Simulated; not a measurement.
```sh
dft run in.yaml --threads 2 --pin off --events-out ev --progress --plain --max-ram 4352MiB
```

```yaml
crystal:
  periodic: [false, false, false]
  atoms:
    - {symbol: C, position_ang: [-0.121025, 0.750812, -0.883239]}
    - {symbol: Si, position_ang: [0.809941, 1.662341, -2.056845]}
    - {symbol: N, position_ang: [-0.273444, -0.770772, 0.967324]}
    - {symbol: C, position_ang: [0.416561, -0.087284, 0.089038]}
    - {symbol: H, position_ang: [-1.210185, 0.850741, -0.921367]}
    - {symbol: H, position_ang: [1.493250, -0.220417, 0.168573]}
    - {symbol: H, position_ang: [0.182918, -1.360990, 1.646174]}
    - {symbol: H, position_ang: [-1.282278, -0.731296, 0.995911]}
basis:
  gaussian: {orbitals: def2-TZVPP}
total_charge: 1
hamiltonian: {xc: pbe0, dispersion: d4}
output: {orbitals: {seedname: orbitals}}
```

Describe the molecule in this file.

It has 8 atoms: 2 carbon, 4 hydrogen, 1 nitrogen and 1 silicon (C₂H₄NSi⁺). The point group is Cs. All atoms lie on one plane. Coordination: 2 C trigonal planar; 1 N trigonal planar.

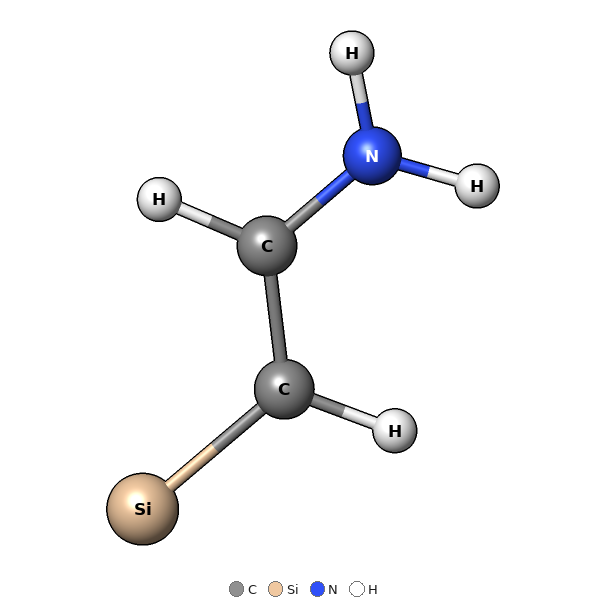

The PBE0-D4/def2-TZVPP run behind this (8 atoms in its input) took 3.2 s on 2 threads of Arm Neoverse V1. The host was shared with other jobs. The program was a development build.
